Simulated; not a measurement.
# A breaking trace: apex to apex contact, between Ir (111) faces with pyramids

Aim: conductance and force as the electrodes are drawn apart.

Calculated with an electronic-structure code; DFT PBE, plane waves, PAW; relaxation of a junction, electrodes held but for their tips, in the first sound run; inputs show where later runs differ.

### 1. The starting structure

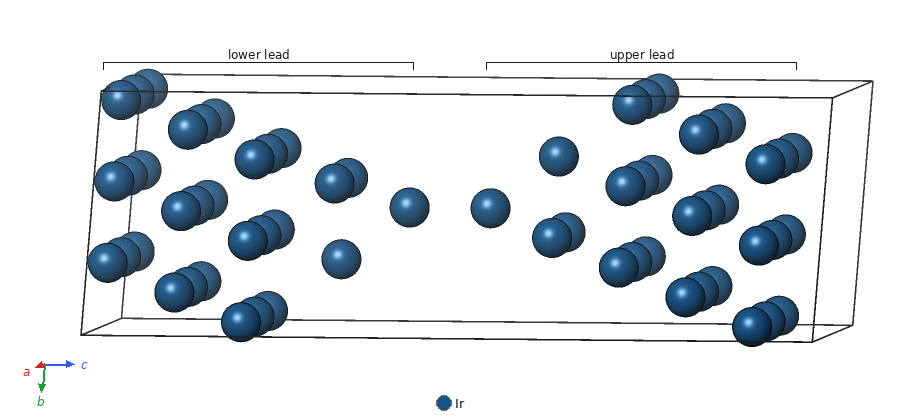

The starting structure, seen from the side, with the c axis across the page (iridium blue).

The cell holds 62 atoms: 62 Ir. Its edges and angles: a = 8.210 Å, b = 8.210 Å, c = 22.259 Å, α = 90.0°, β = 90.0°, γ = 60.0°. Electrodes: Ir (111) 3x3 face with a four-atom pyramid; the apex atoms were set 2.463 Å apart. Regions: lower lead, 31 atoms (31 Ir); upper lead, 31 atoms (31 Ir). The structure is stacked along c, and the current runs across the ab planes.

### 2. Relaxation of the scattering region, displacement 0 Å

The electrodes' tips relax, while 54 atoms stay at the lead's spacing, so that the ends still repeat as a lead.

input.yaml reads:

```yaml
crystal:
  lattice:
    - [8.2095097296, 0.0, 0.0]
    - [4.1047548648, 7.1096439784, 0.0]
    - [0.0, 0.0, 22.2591544189]
  atoms:
    - { symbol: Ir, position: [0.722222222, 0.722222222, 0.0] }
    - { symbol: Ir, position: [0.722222222, 0.055555556, 0.0] }
    - { symbol: Ir, position: [0.722222222, 0.388888889, 0.0] }
    - { symbol: Ir, position: [0.055555556, 0.722222222, 0.0] }
    - { symbol: Ir, position: [0.055555556, 0.055555556, 0.0] }
    - { symbol: Ir, position: [0.055555556, 0.388888889, 0.0] }
    - { symbol: Ir, position: [0.388888889, 0.722222222, 0.0] }
    - { symbol: Ir, position: [0.388888889, 0.055555556, 0.0] }
    - { symbol: Ir, position: [0.388888889, 0.388888889, 0.0] }
    - { symbol: Ir, position: [0.833333333, 0.833333333, 0.100378725] }
    - { symbol: Ir, position: [0.833333333, 0.166666667, 0.100378725] }
    - { symbol: Ir, position: [0.833333333, 0.5, 0.100378725] }
    - { symbol: Ir, position: [0.166666667, 0.833333333, 0.100378725] }
    - { symbol: Ir, position: [0.166666667, 0.166666667, 0.100378725] }
    - { symbol: Ir, position: [0.166666667, 0.5, 0.100378725] }
    - { symbol: Ir, position: [0.5, 0.833333333, 0.100378725] }
    - { symbol: Ir, position: [0.5, 0.166666667, 0.100378725] }
    - { symbol: Ir, position: [0.5, 0.5, 0.100378725] }
    - { symbol: Ir, position: [0.944444444, 0.944444444, 0.20075745] }
    - { symbol: Ir, position: [0.944444444, 0.277777778, 0.20075745] }
    - { symbol: Ir, position: [0.944444444, 0.611111111, 0.20075745] }
    - { symbol: Ir, position: [0.277777778, 0.944444444, 0.20075745] }
    - { symbol: Ir, position: [0.277777778, 0.277777778, 0.20075745] }
    - { symbol: Ir, position: [0.277777778, 0.611111111, 0.20075745] }
    - { symbol: Ir, position: [0.611111111, 0.944444444, 0.20075745] }
    - { symbol: Ir, position: [0.611111111, 0.277777778, 0.20075745] }
    - { symbol: Ir, position: [0.611111111, 0.611111111, 0.20075745] }
    - { symbol: Ir, position: [0.388888889, 0.388888889, 0.301136175] }
    - { symbol: Ir, position: [0.722222222, 0.388888889, 0.301136175] }
    - { symbol: Ir, position: [0.388888889, 0.722222222, 0.301136175] }
    - { symbol: Ir, position: [0.5, 0.5, 0.39448839] }
    - { symbol: Ir, position: [0.5, 0.5, 0.505132885] }
    - { symbol: Ir, position: [0.611111111, 0.611111111, 0.5984851] }
    - { symbol: Ir, position: [0.277777778, 0.611111111, 0.5984851] }
    - { symbol: Ir, position: [0.611111111, 0.277777778, 0.5984851] }
    - { symbol: Ir, position: [0.388888889, 0.388888889, 0.698863825] }
    - { symbol: Ir, position: [0.388888889, 0.722222222, 0.698863825] }
    - { symbol: Ir, position: [0.388888889, 0.055555556, 0.698863825] }
    - { symbol: Ir, position: [0.722222222, 0.388888889, 0.698863825] }
    - { symbol: Ir, position: [0.722222222, 0.722222222, 0.698863825] }
    - { symbol: Ir, position: [0.722222222, 0.055555556, 0.698863825] }
    - { symbol: Ir, position: [0.055555556, 0.388888889, 0.698863825] }
    - { symbol: Ir, position: [0.055555556, 0.722222222, 0.698863825] }
    - { symbol: Ir, position: [0.055555556, 0.055555556, 0.698863825] }
    - { symbol: Ir, position: [0.5, 0.5, 0.79924255] }
    - { symbol: Ir, position: [0.5, 0.833333333, 0.79924255] }
    - { symbol: Ir, position: [0.5, 0.166666667, 0.79924255] }
    - { symbol: Ir, position: [0.833333333, 0.5, 0.79924255] }
    - { symbol: Ir, position: [0.833333333, 0.833333333, 0.79924255] }
    - { symbol: Ir, position: [0.833333333, 0.166666667, 0.79924255] }
    - { symbol: Ir, position: [0.166666667, 0.5, 0.79924255] }
    - { symbol: Ir, position: [0.166666667, 0.833333333, 0.79924255] }
    - { symbol: Ir, position: [0.166666667, 0.166666667, 0.79924255] }
    - { symbol: Ir, position: [0.611111111, 0.611111111, 0.899621275] }
    - { symbol: Ir, position: [0.611111111, 0.944444444, 0.899621275] }
    - { symbol: Ir, position: [0.611111111, 0.277777778, 0.899621275] }
    - { symbol: Ir, position: [0.944444444, 0.611111111, 0.899621275] }
    - { symbol: Ir, position: [0.944444444, 0.944444444, 0.899621275] }
    - { symbol: Ir, position: [0.944444444, 0.277777778, 0.899621275] }
    - { symbol: Ir, position: [0.277777778, 0.611111111, 0.899621275] }
    - { symbol: Ir, position: [0.277777778, 0.944444444, 0.899621275] }
    - { symbol: Ir, position: [0.277777778, 0.277777778, 0.899621275] }
kpoints:
  mp_grid: { grid: [2, 2, 1] }
scf:
  occupations: { method: fermi_dirac, width: 0.1 }
hamiltonian:
  xc: pbe
relax:
  constraints:
    - { sites: [0, 1, 2, 3, 4, 5, 6, 7, 8, 9, 10, 11, 12, 13, 14, 15, 16, 17, 18, 19, 20, 21, 22, 23, 24, 25, 26, 35, 36, 37, 38, 39, 40, 41, 42, 43, 44, 45, 46, 47, 48, 49, 50, 51, 52, 53, 54, 55, 56, 57, 58, 59, 60, 61] }
  f_tol: 0.05
  max_steps: 45
```

Launch:

```console
$ dft run input.yaml --threads 16 --pin off --max-ram 61440MiB --backend cuda --events-out ev --progress --plain --runs-dir out --max-vram 78GiB
```

Numbers of over 12 decimals in the logs are rounded to 6 here.

The program printed:

```text
Engine: dft, aarch64-unknown-linux-gnu
Pseudopotentials: kind: paw
Pseudopotential: Ir, paw, valence charge 17, recommended cutoff 420 eV (normal), Ir.paw
Functional definition: PBE
  parameter kappa = 0.804
  parameter beta = 0.066725
  exchange = pbe_x(kappa = kappa, mu = beta*pi^2/3)
  correlation = pbe_c(beta = beta)
[...]
Crystal: 62 atoms, lattice volume = 1299.193 Å³
Basis set: ecut = 420 eV, 25401 PW (Γ), exchange–correlation on 120×120×300 points (8 copies of the dense FFT grid, shifted against one another)
Bands: 633, of which v1, the nominal top of the filled ones, is band 527 counted from 1 (526 counted from 0)
Symmetry: 12 space group operations
Space group: P-3m1 (ITA 164), of the structure as read, at distance tolerance 1.1e-4 Å
k-points: 2 of 4
Non-local potential: Ir, projectors of the file, l = 0: 3, l = 1: 2, l = 2: 2, l = 3: 1
PAW form: soft (Blöchl's): semilocal exchange-correlation on the pseudo side does not see the compensation charge
PAW one-centre angular grid: Ir, 590 points (default); XC on 64 Gauss nodes
Initial density: superposition of atomic densities (neutral atoms: chi_scale 0, normalization atom), corrected by the library's trained network
Initial wavefunctions: pseudopotential atomic-orbital guess
[...]
Functional: x = pbe(κ = 0.804, μ = 0.219515), c = pbe(β = 0.066725)
SCF iter   1: F=—  HF=-739961.574971 eV  |F-HF|=—  |Δ(HF+E_count)|=         —  Δρ=1.51e-2  dr2=5.65e1  ethr=1.77e-3  ⟨swp⟩=7.0  Hψ=4418  notcnv=0  defer=50
preconditioner: auto → LDOS  [metal: Δε(μ)=0.008 eV  Ē_g=6.011 eV  σ=0.100 eV  W_gap=0.02  n_scr=396 (ndim 8)  ℏωp=24.3 eV  f_vac=0.240  D(μ)=91.96/eV (n_scr^D=1008)  β→1.0]
SCF iter   2: F=—  HF=-739961.027899 eV  |F-HF|=—  |Δ(HF+E_count)|=   5.47e-1  Δρ=4.73e-3  dr2=3.06e-1  ethr=1.77e-3  ⟨swp⟩=2.0  Hψ=1471  notcnv=0  defer=62
[...]
SCF iter   7: F=-739960.952508 eV  HF=-739960.952531 eV  |F-HF|=2.22e-5  |Δ(HF+E_count)|=   2.75e-5  Δρ=3.05e-5  dr2=3.48e-5  ethr=5.93e-9  ⟨swp⟩=3.0  Hψ=4581  notcnv=0
SCF 1 converged in 7 iterations: F = -739960.952508 eV  dr2 = 3.48e-5
  greatest PAW one-centre occupation: 1.000 electrons in one spin orbital (limit 2), on the Ir atom at site 61 (counted from 0), in its partial waves of l = 0
relax step   1: F+E_penalty+E_count = -739960.95250831 eV  Δ(F+E_penalty+E_count) = +0.000e0 eV  max|allowed force component| = 2.173e0 eV/Å  Δτ_max = 0.0000 Å  (7 SCF iters, dr2 threshold 6.25e-5 eV, accepted)
[...]
iter 1 solved again at ethr=2.67e-3 eV; its pass at ethr=3.10e-3 eV (dr2=2.82e1 eV) is discarded
SCF iter   1: F=—  HF=-739962.818531 eV  |F-HF|=—  |Δ(HF+E_count)|=         —  Δρ=2.13e-2  dr2=2.58e1  ethr=2.67e-3  ⟨swp⟩=1.0  Hψ=4004  notcnv=0  defer=54
preconditioner: auto → LDOS  [metal: Δε(μ)=0.016 eV  Ē_g=6.156 eV  σ=0.100 eV  W_gap=0.04  n_scr=396 (ndim 8)  ℏωp=24.3 eV  f_vac=0.249  D(μ)=78.46/eV (n_scr^D=820)  β→1.0]
SCF iter   2: F=—  HF=-739962.357263 eV  |F-HF|=—  |Δ(HF+E_count)|=   4.61e-1  Δρ=9.30e-3  dr2=1.99e0  ethr=2.45e-3  ⟨swp⟩=2.0  Hψ=1882  notcnv=0  defer=54
[...]
SCF iter   8: F=-739961.935115 eV  HF=-739961.935119 eV  |F-HF|=3.82e-6  |Δ(HF+E_count)|=   1.01e-5  Δρ=1.91e-5  dr2=7.57e-6  ethr=9.49e-9  ⟨swp⟩=2.5  Hψ=4151  notcnv=0
SCF 2 converged in 8 iterations: F = -739961.935115 eV  dr2 = 7.57e-6
  greatest PAW one-centre occupation: 1.000 electrons in one spin orbital (limit 2), on the Ir atom at site 38 (counted from 0), in its partial waves of l = 0
relax step   2: F+E_penalty+E_count = -739961.93511499 eV  Δ(F+E_penalty+E_count) = -9.826e-1 eV  max|allowed force component| = 1.714e0 eV/Å  Δτ_max = 0.1957 Å  (8 SCF iters, dr2 threshold 1.00e-4 eV, accepted)
[...]
SCF iter   1: F=—  HF=-739962.277276 eV  |F-HF|=—  |Δ(HF+E_count)|=         —  Δρ=6.87e-3  dr2=2.32e0  ethr=1.56e-3  ⟨swp⟩=3.5  Hψ=2223  notcnv=0  defer=63
[...]
SCF iter   6: F=-739962.202625 eV  HF=-739962.202644 eV  |F-HF|=1.86e-5  |Δ(HF+E_count)|=   1.34e-5  Δρ=3.21e-5  dr2=2.88e-5  ethr=9.49e-9  ⟨swp⟩=3.0  Hψ=4611  notcnv=0
SCF 3 converged in 6 iterations: F = -739962.202625 eV  dr2 = 2.88e-5
relax step   3: F+E_penalty+E_count = -739962.20262529 eV  Δ(F+E_penalty+E_count) = -2.675e-1 eV  max|allowed force component| = 3.554e-1 eV/Å  Δτ_max = 0.0479 Å  (6 SCF iters, dr2 threshold 1.00e-4 eV, accepted)
[...]
relax step   4: F+E_penalty+E_count = -739962.21276623 eV  Δ(F+E_penalty+E_count) = -1.014e-2 eV  max|allowed force component| = 1.585e-1 eV/Å  Δτ_max = 0.0182 Å  (6 SCF iters, dr2 threshold 7.89e-6 eV, accepted)
[...]
SCF 5 converged in 7 iterations: F = -739962.214557 eV  dr2 = 9.71e-8
relax step   5: F+E_penalty+E_count = -739962.21455700 eV  Δ(F+E_penalty+E_count) = -1.791e-3 eV  max|allowed force component| = 1.116e-2 eV/Å  Δτ_max = 0.0110 Å  (7 SCF iters, accepted)
SCF converged after 7 iterations
[...]
F+E_penalty+E_count = -739962.21455700 eV   max|allowed force component| = 1.116e-2 eV/Å
  atoms:
    - { symbol: Ir, position: [0.722222, 0.722222, 0.0] }
    - { symbol: Ir, position: [0.722222222, 0.055556, 0.0] }
    - { symbol: Ir, position: [0.722222, 0.388889, 0.0] }
    - { symbol: Ir, position: [0.055556, 0.722222, 0.0] }
    - { symbol: Ir, position: [0.055556, 0.055556, 0.0] }
    - { symbol: Ir, position: [0.055556, 0.388889, 0.0] }
    - { symbol: Ir, position: [0.388889, 0.722222, 0.0] }
    - { symbol: Ir, position: [0.388889, 0.055556, 0.0] }
    - { symbol: Ir, position: [0.388889, 0.388889, 0.0] }
    - { symbol: Ir, position: [0.833333, 0.833333, 0.100378725] }
    - { symbol: Ir, position: [0.833333, 0.166667, 0.100378725] }
    - { symbol: Ir, position: [0.833333, 0.500000, 0.100378725] }
    - { symbol: Ir, position: [0.166667, 0.833333, 0.100378725] }
    - { symbol: Ir, position: [0.166667, 0.166667, 0.100378725] }
    - { symbol: Ir, position: [0.166666667, 0.500000, 0.100378725] }
    - { symbol: Ir, position: [0.5, 0.833333, 0.100378725] }
    - { symbol: Ir, position: [0.500000, 0.166667, 0.100378725] }
    - { symbol: Ir, position: [0.500000, 0.500000, 0.100378725] }
    - { symbol: Ir, position: [0.944444, 0.944444, 0.20075745] }
    - { symbol: Ir, position: [0.944444, 0.277778, 0.20075745] }
    - { symbol: Ir, position: [0.944444, 0.611111, 0.20075745] }
    - { symbol: Ir, position: [0.277778, 0.944444, 0.20075745] }
    - { symbol: Ir, position: [0.277778, 0.277778, 0.20075745] }
    - { symbol: Ir, position: [0.277778, 0.611111111, 0.20075745] }
    - { symbol: Ir, position: [0.611111, 0.944444, 0.20075745] }
    - { symbol: Ir, position: [0.611111111, 0.277778, 0.20075745] }
    - { symbol: Ir, position: [0.611111111, 0.611111111, 0.20075745] }
    - { symbol: Ir, position: [0.396573, 0.396573, 0.296133] }
    - { symbol: Ir, position: [0.706853, 0.396573, 0.296133] }
    - { symbol: Ir, position: [0.396573, 0.706853, 0.296133] }
    - { symbol: Ir, position: [0.500000, 0.500000, 0.391363] }
    - { symbol: Ir, position: [0.500000, 0.500000, 0.508258] }
    - { symbol: Ir, position: [0.603427, 0.603427, 0.603488] }
    - { symbol: Ir, position: [0.293147, 0.603427, 0.603488] }
    - { symbol: Ir, position: [0.603427, 0.293147, 0.603488] }
    - { symbol: Ir, position: [0.388889, 0.388889, 0.698863825] }
    - { symbol: Ir, position: [0.388889, 0.722222, 0.698863825] }
    - { symbol: Ir, position: [0.388889, 0.055556, 0.698863825] }
    - { symbol: Ir, position: [0.722222, 0.388889, 0.698863825] }
    - { symbol: Ir, position: [0.722222, 0.722222, 0.698863825] }
[...]
- { symbol: Ir, position: [0.166666667, 0.500000, 0.79924255] }
    - { symbol: Ir, position: [0.166667, 0.833333, 0.79924255] }
    - { symbol: Ir, position: [0.166667, 0.166667, 0.79924255] }
    - { symbol: Ir, position: [0.611111111, 0.611111111, 0.899621275] }
    - { symbol: Ir, position: [0.611111, 0.944444, 0.899621275] }
    - { symbol: Ir, position: [0.611111111, 0.277778, 0.899621275] }
    - { symbol: Ir, position: [0.944444, 0.611111, 0.899621275] }
    - { symbol: Ir, position: [0.944444, 0.944444, 0.899621275] }
    - { symbol: Ir, position: [0.944444, 0.277778, 0.899621275] }
    - { symbol: Ir, position: [0.277778, 0.611111111, 0.899621275] }
    - { symbol: Ir, position: [0.277778, 0.944444, 0.899621275] }
    - { symbol: Ir, position: [0.277778, 0.277778, 0.899621275] }
```

It took 6.2 s on 1 × NVIDIA GB200 with 16 threads of Arm Neoverse V2, shared host; peak memory 1.5 GiB; 9.8 s of CPU time.

Step by step:

| step | energy less that of the first step (eV) | largest force component (eV/Å) |
| --- | --- | --- |
| 1 | 0.0000 | 2.1730 |
| 2 | -0.9826 | 1.7138 |
| 3 | -1.2501 | 0.3554 |
| 4 | -1.2603 | 0.1585 |
| 5 | -1.2620 | 0.0112 |

The run keeps the 12 symmetry operations that it works with, so distortions that break them were not tested.

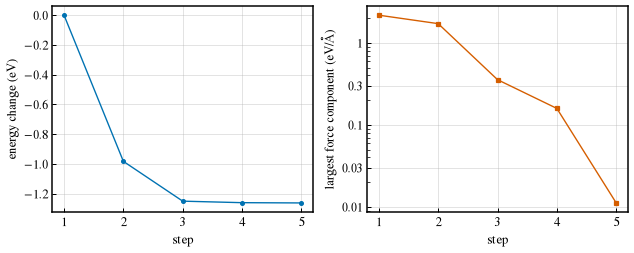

Energy and largest force along the relaxation.

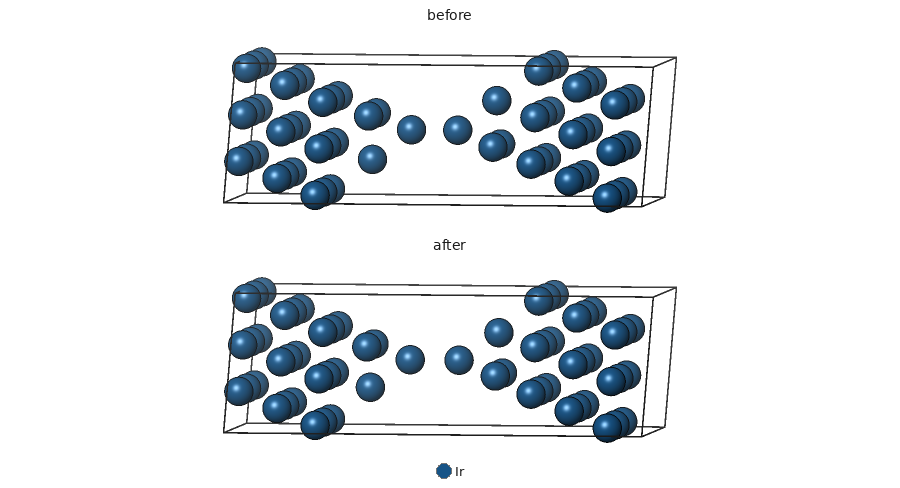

Before and after, at one scale.

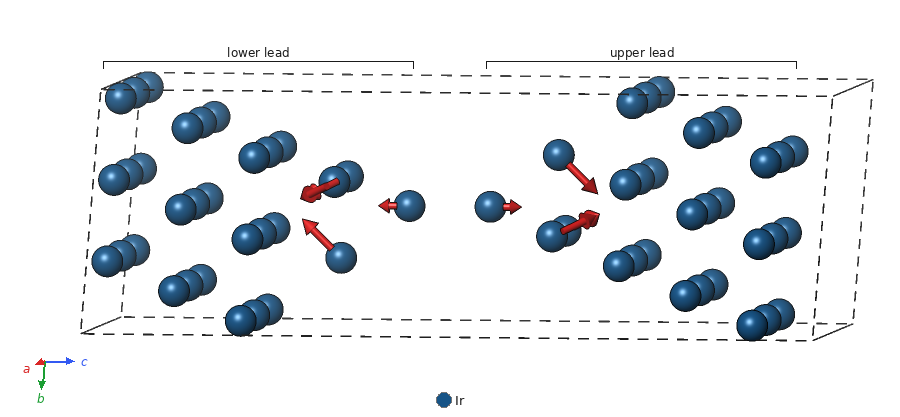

Displacements in the relaxation, exaggerated; the longest in the cell stands for 0.16 Å.

The atoms that moved most (Å):

| atom | dx | dy | dz | length |
| --- | --- | --- | --- | --- |
| Ir35 | 0.000 | 0.109 | 0.111 | 0.156 |
| Ir33 | -0.095 | -0.055 | 0.111 | 0.156 |
| Ir34 | 0.095 | -0.055 | 0.111 | 0.156 |
| Ir28 | 0.095 | 0.055 | -0.111 | 0.156 |
| Ir29 | -0.095 | 0.055 | -0.111 | 0.156 |
| Ir30 | 0.000 | -0.109 | -0.111 | 0.156 |
| Ir32 | 0.000 | 0.000 | 0.070 | 0.070 |
| Ir31 | 0.000 | 0.000 | -0.070 | 0.070 |

Numbers from this step:

```yaml
energy_at_zero_smearing: -739960.8564 eV
```

The largest force component on a free atom ends at 0.011 eV/Å, under the limit of 0.05. The apex atoms end 2.60 Å apart.

(Part 1 of 7 ends here.)

[Logs are printed without paths, hosts, clocks, repeated set-up lines and the standing remarks that a program may print on its own settings, such as how far it seeks lower states.]

[Hosts, paths, dates, database ids (printed as entryN), source tags and the programs' standing remarks are cut or masked in the printed files.]
